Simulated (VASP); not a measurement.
# The low-index faces of La

How do surface energy, work function and relaxation of La depend on the face?

Calculated with VASP 6.6.1; PBEsol; plane waves and PAW (La).

### 1. Starting point

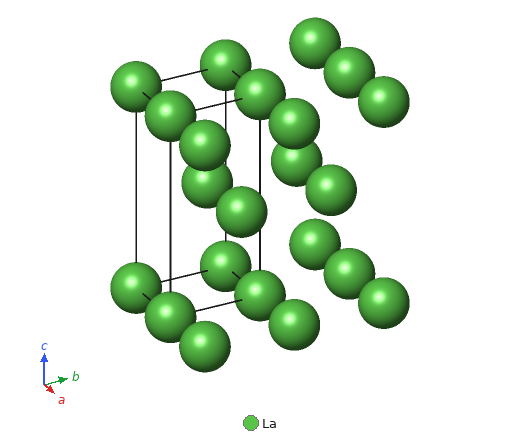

Start, viewed slightly off an axis; lanthanum green. 2×2×1 cells are drawn. Some periodic images of atoms are drawn too.

Coordinates:

```
La
1.0
     3.75000    0.00000    0.00000
    -1.87500    3.24760    0.00000
     0.00000    0.00000    6.07125
La
2
Cartesian
  0.0000 0.0000 0.0000
  0.0000 2.1651 3.0356
```

### 2. The bulk reference, job relaxation, k-mesh 12×12×7

The bulk crystal is relaxed first, so that the slabs are cut at this functional's lattice.

Contents of INCAR:

```
SYSTEM = La
PREC = Accurate
ENCUT = 420
EDIFF = 1E-06
NELM = 120
ISMEAR = 1
SIGMA = 0.15
LREAL = .FALSE.
ALGO = Normal
GGA = PS
NBANDS = 17
LASPH = .TRUE.
LORBIT = 11
LWAVE = .FALSE.
LCHARG = .FALSE.
KPAR = 4
IBRION = 2
NSW = 30
ISIF = 3
EDIFFG = -0.01
POTIM = 0.4
```

Contents of POSCAR:

```
La
1.0
    3.7500000000      0.0000000000      0.0000000000
   -1.8750000000      3.2475952642      0.0000000000
    0.0000000000      0.0000000000      6.0712500000
La
2
Direct
    0.0000000000      0.0000000000      0.0000000000
    0.3333333333      0.6666666667      0.5000000000
```

Contents of KPOINTS:

```
Automatic mesh
0
Gamma
12 12 7
0 0 0
```

PAW data sets: La (PBE family, release 64).

Launch:

```console
$ mpirun -np 4 vasp_std
```

Output:

```text
[banner, memory and clock lines left out]
running    4 mpi-ranks, on    1 nodes
 distrk:  each k-point on    1 cores,    4 groups
 distr:  one band on    1 cores,    1 groups

 POSCAR found type information on POSCAR La
 POSCAR found :  1 types and       2 ions
|                                                                             |
|               ----> ADVICE to this user running VASP <----                  |
|                                                                             |
|     You enforced a specific xc type in the INCAR file but a different       |
|     [... a line on the potential file left out ...]
|     I HOPE YOU KNOW WHAT YOU ARE DOING!                                     |
|                                                                             |

 LDA part: xc-table for (Slater+PW92), standard interpolation
 POSCAR, INCAR and KPOINTS ok, starting setup
 FFT: planning ... GRIDC
 FFT: planning ... GRID_SOFT
 FFT: planning ... GRID
 WAVECAR not read
 entering main loop
       N       E                     dE             d eps       ncg     rms          rms(c)
DAV:   1     0.231286549466E+03    0.23129E+03   -0.66914E+03  2584   0.147E+03
DAV:   2     0.214609460615E+02   -0.20983E+03   -0.20755E+03  3752   0.303E+02
DAV:   3    -0.755199868295E+01   -0.29013E+02   -0.28530E+02  4411   0.128E+02
DAV:   4    -0.104036549369E+02   -0.28517E+01   -0.28168E+01  5137   0.359E+01
DAV:   5    -0.106138861801E+02   -0.21023E+00   -0.20971E+00  4128   0.969E+00    0.305E+00
DAV:   6    -0.106176881562E+02   -0.38020E-02   -0.42882E-01  5160   0.453E+00    0.155E+00
DAV:   7    -0.106010325401E+02    0.16656E-01   -0.30557E-02  4392   0.122E+00    0.472E-01
DAV:   8    -0.105993855535E+02    0.16470E-02   -0.50133E-03  5168   0.578E-01    0.559E-02
DAV:   9    -0.105994412519E+02   -0.55698E-04   -0.40869E-04  4704   0.141E-01    0.307E-02
DAV:  10    -0.105994575743E+02   -0.16322E-04   -0.64011E-05  5136   0.507E-02    0.216E-02
DAV:  11    -0.105994628391E+02   -0.52648E-05   -0.11594E-05  4632   0.268E-02    0.107E-02
DAV:  12    -0.105994656706E+02   -0.28316E-05   -0.55533E-06  4696   0.174E-02    0.317E-03
DAV:  13    -0.105994657871E+02   -0.11650E-06   -0.85650E-07  3312   0.785E-03
   1 F= -.10599466E+02 E0= -.10599809E+02  d E =-.105995E+02
 curvature:   0.00 expect dE= 0.000E+00 dE for cont linesearch  0.000E+00
 trial: gam= 0.00000 g(F)=  0.181E-53 g(S)=  0.337E-01 ort = 0.000E+00 (trialstep = 0.100E+01)
 search vector abs. value=  0.337E-01
 bond charge predicted
       N       E                     dE             d eps       ncg     rms          rms(c)
DAV:   1    -0.108662332791E+02   -0.26677E+00   -0.78607E+00  3778   0.252E+01    0.238E+00
DAV:   2    -0.106894441863E+02    0.17679E+00   -0.74465E-01  5018   0.101E+01    0.125E+00
DAV:   3    -0.106207386210E+02    0.68706E-01   -0.46099E-01  3912   0.590E+00    0.408E-01
DAV:   4    -0.106202771077E+02    0.46151E-03   -0.64330E-02  5147   0.253E+00    0.137E-01
DAV:   5    -0.106215549669E+02   -0.12779E-02   -0.46192E-03  4222   0.470E-01    0.133E-01
DAV:   6    -0.106219413757E+02   -0.38641E-03   -0.30181E-03  5147   0.410E-01    0.718E-02
DAV:   7    -0.106219318402E+02    0.95355E-05   -0.33505E-04  4552   0.169E-01    0.207E-02
DAV:   8    -0.106219361544E+02   -0.43142E-05   -0.80202E-05  5027   0.857E-02    0.855E-03
DAV:   9    -0.106219345716E+02    0.15828E-05   -0.28021E-06  3840   0.142E-02    0.356E-03
DAV:  10    -0.106219351067E+02   -0.53514E-06   -0.20128E-06  3252   0.127E-02
   2 F= -.10621935E+02 E0= -.10621891E+02  d E =-.224693E-01
[...]
3 F= -.10624690E+02 E0= -.10624506E+02  d E =-.252246E-01
[...]
4 F= -.10624704E+02 E0= -.10624513E+02  d E =-.252384E-01
[...]
5 F= -.10624776E+02 E0= -.10624566E+02  d E =-.716573E-04
 trial-energy change:   -0.000072  1 .order   -0.000069   -0.000079   -0.000058
 step:   4.2768(harm=  4.2768)  dis= 0.00000  next Energy=   -10.624857 (dE=-0.153E-03)
 bond charge predicted
       N       E                     dE             d eps       ncg     rms          rms(c)
DAV:   1    -0.106268882107E+02   -0.21128E-02   -0.13324E-01  4024   0.768E+00    0.201E-01
DAV:   2    -0.106253787370E+02    0.15095E-02   -0.46924E-03  4648   0.704E-01    0.103E-01
DAV:   3    -0.106248892141E+02    0.48952E-03   -0.24683E-03  5067   0.513E-01    0.250E-02
DAV:   4    -0.106248887999E+02    0.41421E-06   -0.90937E-05  4517   0.836E-02    0.153E-02
DAV:   5    -0.106248905421E+02   -0.17421E-05   -0.52661E-06  3813   0.244E-02    0.310E-03
DAV:   6    -0.106248906619E+02   -0.11985E-06   -0.98583E-07  3042   0.161E-02
   6 F= -.10624891E+02 E0= -.10624640E+02  d E =-.186450E-03
 curvature:  -2.15 expect dE=-0.554E-05 dE for cont linesearch -0.210E-05
 trial: gam=-0.06895 g(F)=  0.468E-48 g(S)=  0.258E-05 ort = 0.839E-05 (trialstep = 0.173E+01)
 search vector abs. value=  0.177E-05
 reached required accuracy - stopping structural energy minimisation
```

Run time: 1.9 min. Hardware: 4 MPI ranks of Intel Xeon Platinum 8559C (Emerald Rapids), shared host; peak memory 0.91 GiB; 7.4 min of CPU time.

The logs omit lines about the potential files and the build; timing stands in the text.

From OUTCAR (step 2):

```text
ion  position               nearest neighbor table
   1  0.000  0.000  0.000-
   2  0.333  0.667  0.500-

  LATTYP: Found a hexagonal cell.
 ALAT       =     3.7500000000
 C/A-ratio  =     1.6190000000

 Subroutine GETGRP returns: Found 24 space group operations
 (whereof 12 operations were pure point group operations)

The static configuration has the point symmetry D_3h.
 The point group associated with its full space group is D_6h.

 Found     76 irreducible k-points:

   k-points           NKPTS =     76   k-points in BZ     NKDIM =     76   number of bands    NBANDS=     17

   dimension x,y,z NGX =    28 NGY =   28 NGZ =   42
   dimension x,y,z NGXF=    56 NGYF=   56 NGZF=   84

   ENCUT  =  420.0 eV  30.87 Ry    5.56 a.u.   6.27  6.27 10.15*2*pi/ulx,y,z

   NELECT =      22.0000    total number of electrons

 k-points in reciprocal lattice and weights: Automatic mesh
   0.00000000  0.00000000  0.00000000       0.001
   0.08333333  0.00000000  0.00000000       0.006
   0.16666667  0.00000000  0.00000000       0.006
   0.25000000  0.00000000  0.00000000       0.006
   0.33333333  0.00000000  0.00000000       0.006
   0.41666667  0.00000000  0.00000000       0.006
   0.50000000  0.00000000  0.00000000       0.003
   0.08333333  0.08333333  0.00000000       0.006
   0.16666667  0.08333333  0.00000000       0.012
[...]
0.33333333  0.25000000  0.42857143       0.024
   0.33333333  0.33333333  0.42857143       0.004

 average (electrostatic) potential at core
       1 -95.4987       2 -95.4987

 E-fermi :   8.4081

 k-point     1 :       0.0000    0.0000    0.0000
  band No.  band energies     occupation
    ...
      6      -7.1032      2.00000
      7      -7.1032      2.00000
      8      -7.0786      2.00000
      9       5.2473      2.00000
     10       6.5644      2.00000
     11       9.5312     -0.00000
     12       9.8011     -0.00000
     13       9.8011     -0.00000
     14      10.0794     -0.00000
     15      10.1709     -0.00000
    ...

 k-point     2 :       0.0833    0.0000    0.0000
  band No.  band energies     occupation
    ...
      6      -7.2035      2.00000
      7      -7.1153      2.00000
      8      -7.0928      2.00000
      9       5.4535      2.00000
     10       6.7549      2.00000
     11       9.1259     -0.00000
     12       9.8487     -0.00000
     13       9.8867     -0.00000
     14       9.8940     -0.00000
     15      10.0495     -0.00000
    ...

 k-point     3 :       0.1667    0.0000    0.0000
  band No.  band energies     occupation
    ...
      6      -7.4344      2.00000
      7      -7.1513      2.00000
      8      -7.1369      2.00000
      9       5.9951      2.00000
     10       7.1869      2.00000
     11       8.6734     -0.03133
     12       9.2437     -0.00000
     13       9.5162     -0.00000
     14       9.8826     -0.00000
     15      10.0782     -0.00000
    ...

  Total       -0.0081745     -0.0081745     -0.0003548      0.0000000      0.0000000      0.0000000
  in kB       -0.1894783     -0.1894783     -0.0082242      0.0000000      0.0000000      0.0000000
  external PRESSURE =      -0.1290603 kB  Pullay stress =       0.0000000 kB

  energy-cutoff  :      420.00
  volume of cell :       69.12
      direct lattice vectors                 reciprocal lattice vectors
     3.661128287  0.000000000  0.000000000     0.273139842  0.157697361  0.000000000
    -1.830564143  3.170630103 -0.000000000    -0.000000000  0.315394722  0.000000000
    -0.000000000 -0.000000000  5.954562187    -0.000000000  0.000000000  0.167938459

 POSITION                                       TOTAL-FORCE (eV/Angst)
 -----------------------------------------------------------------------------------
     -0.00000     -0.00000      0.00000         0.000000      0.000000     -0.000000
     -0.00000      2.11375      2.97728        -0.000000     -0.000000      0.000000
 -----------------------------------------------------------------------------------
    total drift:                                0.000000     -0.000000     -0.000000

  FREE ENERGIE OF THE ION-ELECTRON SYSTEM (eV)
  ---------------------------------------------------
  free  energy   TOTEN  =       -10.6248906619 eV

  energy  without entropy=      -10.6241387032  energy(sigma->0) =      -10.62464001

 reached required accuracy - stopping structural energy minimisation

 total charge
# of ion       s       p       d       f       tot
--------------------------------------------------
    1        2.103   5.525   0.939   0.093   8.659
    2        2.103   5.525   0.939   0.093   8.659
--------------------------------------------------
tot          4.205  11.050   1.878   0.186  17.319

[... 3 further parts left out ...]
```

CONTCAR:

```
La
   1.00000000000000
     3.6611282866941188    0.0000000000000000    0.0000000000000000
    -1.8305641433470594    3.1706301027986674   -0.0000000000000000
    -0.0000000000000000   -0.0000000000000000    5.9545621869420522
  La
     2
Direct
     0.0000000000000000    0.0000000000000000    0.0000000000000000
     0.3333333332999970    0.6666666667000030    0.5000000000000000
```

The PAW data sets were made with PBE, which is usual practice but a small mismatch for other functionals. The run keeps the 24 symmetry operations of its start, so it cannot find a distortion of lower symmetry.

Step by step:

```csv
step,energy less that of the first step (eV),largest force (eV/Å),pressure (GPa),volume (Å³)
1,0.0000,0.0000,-1.65,73.94
2,-0.0225,0.0000,-0.56,70.72
3,-0.0252,0.0000,-0.04,69.27
4,-0.0252,0.0000,0.00,69.17
5,-0.0253,0.0000,0.00,69.16
6,-0.0254,0.0000,-0.01,69.12
```

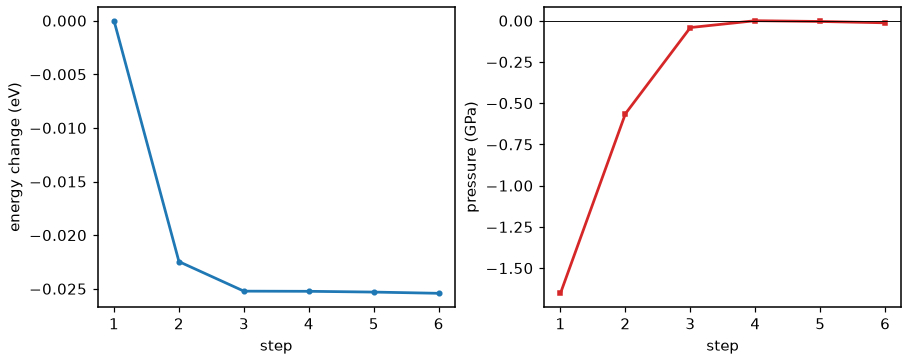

Energy and pressure along the relaxation.

```csv
"conventional cell, symmetrised",before,after,change
a (Å),3.750,3.661,-2.4 %
b (Å),3.750,3.661,-2.4 %
c (Å),6.071,5.955,-1.9 %
volume (Å³/atom),36.97,34.56,-6.5 %
```

The relaxed structure:

```xyz
2
Lattice="3.6611 0.0000 0.0000 -1.8306 3.1706 0.0000 0.0000 0.0000 5.9546" Properties=species:S:1:pos:R:3 pbc="T T T"
La    0.0000    0.0000    0.0000
La    0.0000    2.1138    2.9773
```

Numbers from this step:

| Item | Value |
| --- | --- |
| electronic cycles | 50 |
| electrons | 22 |
| free energy (TOTEN) | -10.62 eV |
| energy at zero smearing | -10.62 eV |
| Fermi energy | 8.408 eV |
| metallic | yes |

The run ended after 6 ionic steps, 0.025 eV below its first step, once forces and stress met EDIFFG = -0.01.

Energy at zero smearing: -10.62464 eV.

### 3. The bulk reference, job self-consistent run, k-mesh 15×15×8

Contents of INCAR:

```
SYSTEM = La
PREC = Normal
ENCUT = 320
EDIFF = 1E-06
NELM = 120
ISMEAR = 1
SIGMA = 0.15
LREAL = .FALSE.
ALGO = Fast
GGA = PS
NBANDS = 17
LASPH = .TRUE.
LORBIT = 11
LWAVE = .FALSE.
LCHARG = .FALSE.
KPAR = 4
```

Contents of POSCAR:

```
La
1.0
    3.6611282867      0.0000000000      0.0000000000
   -1.8305641433      3.1706301028      0.0000000000
    0.0000000000      0.0000000000      5.9545621869
La
2
Direct
    0.0000000000      0.0000000000      0.0000000000
    0.3333333333      0.6666666667      0.5000000000
```

Contents of KPOINTS:

```
Automatic mesh
0
Gamma
15 15 8
0 0 0
```

Launch:

```console
$ mpirun -np 4 vasp_std
```

Output:

```text
[banner, memory and clock lines left out]
running    4 mpi-ranks, on    1 nodes
 distrk:  each k-point on    1 cores,    4 groups
 distr:  one band on    1 cores,    1 groups

 POSCAR found type information on POSCAR La
 POSCAR found :  1 types and       2 ions
 [... a notice as in an earlier step ...]

 LDA part: xc-table for (Slater+PW92), standard interpolation
 POSCAR, INCAR and KPOINTS ok, starting setup
 FFT: planning ... GRIDC
 FFT: planning ... GRID_SOFT
 FFT: planning ... GRID
 WAVECAR not read
 entering main loop
       N       E                     dE             d eps       ncg     rms          rms(c)
DAV:   1     0.212281738181E+03    0.21228E+03   -0.56893E+03  4598   0.121E+03
DAV:   2     0.174953854253E+02   -0.19479E+03   -0.19277E+03  6598   0.302E+02
DAV:   3    -0.791540758524E+01   -0.25411E+02   -0.25031E+02  7952   0.121E+02
DAV:   4    -0.104764599207E+02   -0.25611E+01   -0.25302E+01  9139   0.313E+01
DAV:   5    -0.106566665237E+02   -0.18021E+00   -0.17980E+00  7443   0.877E+00    0.337E+00
RMM:   6    -0.106235655075E+02    0.33101E-01   -0.15978E-01  6955   0.420E+00    0.195E+00
RMM:   7    -0.106134895754E+02    0.10076E-01   -0.18988E-01  8145   0.238E+00    0.137E-01
RMM:   8    -0.106163040775E+02   -0.28145E-02   -0.36658E-02  7799   0.127E+00    0.967E-02
RMM:   9    -0.106178882597E+02   -0.15842E-02   -0.15591E-02  9065   0.594E-01    0.126E-01
RMM:  10    -0.106180812824E+02   -0.19302E-03   -0.51538E-03  9009   0.440E-01    0.271E-01
RMM:  11    -0.106189920785E+02   -0.91080E-03   -0.86206E-03  8035   0.684E-01    0.385E-02
RMM:  12    -0.106192505619E+02   -0.25848E-03   -0.27906E-03  9026   0.293E-01    0.672E-02
RMM:  13    -0.106195411037E+02   -0.29054E-03   -0.28676E-03  9101   0.224E-01    0.803E-02
RMM:  14    -0.106196810568E+02   -0.13995E-03   -0.13615E-03  9078   0.185E-01    0.858E-02
RMM:  15    -0.106198470847E+02   -0.16603E-03   -0.15728E-03  8832   0.170E-01    0.778E-02
RMM:  16    -0.106196431131E+02    0.20397E-03   -0.86319E-04  8516   0.221E-01    0.189E-01
RMM:  17    -0.106200264846E+02   -0.38337E-03   -0.12379E-03  8701   0.225E-01    0.760E-02
RMM:  18    -0.106201336523E+02   -0.10717E-03   -0.69195E-04  8658   0.152E-01    0.424E-02
RMM:  19    -0.106202213881E+02   -0.87736E-04   -0.70416E-04  8635   0.154E-01    0.919E-03
RMM:  20    -0.106202596839E+02   -0.38296E-04   -0.40055E-04  8654   0.108E-01    0.117E-02
RMM:  21    -0.106202918280E+02   -0.32144E-04   -0.35720E-04  7792   0.920E-02    0.196E-02
RMM:  22    -0.106203146718E+02   -0.22844E-04   -0.22364E-04  7702   0.831E-02    0.193E-02
RMM:  23    -0.106203350844E+02   -0.20413E-04   -0.21116E-04  7600   0.754E-02    0.226E-02
RMM:  24    -0.106203499747E+02   -0.14890E-04   -0.13819E-04  7501   0.688E-02    0.224E-02
RMM:  25    -0.106203660698E+02   -0.16095E-04   -0.13550E-04  7425   0.666E-02    0.200E-02
RMM:  26    -0.106203753885E+02   -0.93187E-05   -0.90069E-05  7274   0.608E-02    0.204E-02
RMM:  27    -0.106203813831E+02   -0.59946E-05   -0.80015E-05  7213   0.554E-02    0.252E-02
RMM:  28    -0.106203875900E+02   -0.62068E-05   -0.56292E-05  7126   0.518E-02    0.256E-02
RMM:  29    -0.106203939009E+02   -0.63109E-05   -0.51744E-05  6959   0.506E-02    0.248E-02
RMM:  30    -0.106204038214E+02   -0.99205E-05   -0.47508E-05  7516   0.529E-02    0.171E-02
RMM:  31    -0.106204122803E+02   -0.84590E-05   -0.45971E-05  7513   0.480E-02    0.103E-02
RMM:  32    -0.106204186492E+02   -0.63689E-05   -0.36314E-05  7227   0.445E-02    0.411E-03
RMM:  33    -0.106204229484E+02   -0.42991E-05   -0.32075E-05  6977   0.466E-02    0.398E-03
RMM:  34    -0.106204257257E+02   -0.27773E-05   -0.24776E-05  6611   0.411E-02    0.562E-03
RMM:  35    -0.106204277463E+02   -0.20206E-05   -0.20911E-05  6427   0.400E-02    0.599E-03
RMM:  36    -0.106204292500E+02   -0.15037E-05   -0.17128E-05  6295   0.367E-02    0.583E-03
RMM:  37    -0.106204299594E+02   -0.70943E-06   -0.14180E-05  6137   0.355E-02    0.254E-03
RMM:  38    -0.106204307640E+02   -0.80452E-06   -0.11475E-05  5961   0.324E-02    0.799E-04
RMM:  39    -0.106204315191E+02   -0.75518E-06   -0.99127E-06  5829   0.321E-02
   1 F= -.10620432E+02 E0= -.10620803E+02  d E =0.111407E-02
```

Wall time 47 s (4 MPI ranks); peak memory 0.75 GiB.

OUTCAR, selected parts (step 3):

```text
  LATTYP: Found a hexagonal cell.
 ALAT       =     3.6611282867
 C/A-ratio  =     1.6264281720

 Found    135 irreducible k-points:

   k-points           NKPTS =    135   k-points in BZ     NKDIM =    135   number of bands    NBANDS=     17

   dimension x,y,z NGX =    16 NGY =   16 NGZ =   28
   dimension x,y,z NGXF=    32 NGYF=   32 NGZF=   56

   ENCUT  =  320.0 eV  23.52 Ry    4.85 a.u.   5.34  5.34  8.69*2*pi/ulx,y,z

   NELECT =      22.0000    total number of electrons

 E-fermi :   8.4067

 k-point     1 :       0.0000    0.0000    0.0000
  band No.  band energies     occupation
    ...
      6      -7.1052      2.00000
      7      -7.1052      2.00000
      8      -7.0767      2.00000
      9       5.2499      2.00000
     10       6.5661      2.00000
     11       9.5320     -0.00000
     12       9.8012     -0.00000
     13       9.8014     -0.00000
     14      10.0893     -0.00000
     15      10.1867     -0.00000
    ...

 k-point     2 :       0.0667    0.0000    0.0000
  band No.  band energies     occupation
    ...
      6      -7.1703      2.00000
      7      -7.1130      2.00000
      8      -7.0858      2.00000
      9       5.3833      2.00000
     10       6.6903      2.00000
     11       9.2311     -0.00000
     12       9.8592     -0.00000
     13       9.9211     -0.00000
     14       9.9704     -0.00000
     15      10.0074     -0.00000
    ...

  Total       -0.0935520     -0.0935520      0.1122043     -0.0000000      0.0000000      0.0000000
  in kB       -2.1684684     -2.1684684      2.6008177     -0.0000000      0.0000000      0.0000000
  external PRESSURE =      -0.5787064 kB  Pullay stress =       0.0000000 kB

  energy-cutoff  :      320.00
  volume of cell :       69.12
      direct lattice vectors                 reciprocal lattice vectors
     3.661128287  0.000000000  0.000000000     0.273139842  0.157697361  0.000000000
    -1.830564143  3.170630103  0.000000000     0.000000000  0.315394722  0.000000000
     0.000000000  0.000000000  5.954562187     0.000000000  0.000000000  0.167938459

 POSITION                                       TOTAL-FORCE (eV/Angst)
 -----------------------------------------------------------------------------------
      0.00000      0.00000      0.00000        -0.000000      0.000000      0.000000
     -0.00000      2.11375      2.97728         0.000000      0.000000      0.000000
 -----------------------------------------------------------------------------------
    total drift:                                0.000000     -0.000000     -0.000000

  FREE ENERGIE OF THE ION-ELECTRON SYSTEM (eV)
  ---------------------------------------------------
  free  energy   TOTEN  =       -10.6204315191 eV

  energy  without entropy=      -10.6215455910  energy(sigma->0) =      -10.62080288

 total charge
# of ion       s       p       d       f       tot
--------------------------------------------------
    1        2.102   5.525   0.940   0.093   8.659
    2        2.102   5.525   0.940   0.093   8.659
--------------------------------------------------
tot          4.203  11.050   1.880   0.186  17.319

[... 2 parts as in an earlier step ...]

[... 7 further parts left out ...]
```

This step gave:

```
electronic cycles : 39
Fermi energy      : 8.407 eV
```

Energy at zero smearing: -10.62080 eV.

The run ends at a pressure of -0.06 GPa.

[end of part 1 of 5]

[Lines on the potential files, build, host, timing and source positions are cut from VASP's logs without a mark.]

[Logs are printed without paths, hosts, clocks, repeated set-up lines and the standing remarks that a program may print on its own settings, such as how far it seeks lower states.]

[Hosts, paths, dates, database ids (printed as entryN), source tags and the programs' standing remarks are cut or masked in the printed files.]

[Runs that stopped without an error message from VASP are left out.]

[In band tables of VASP the shares of atoms and orbitals are scaled to a sum of 1 inside the atoms' spheres.]
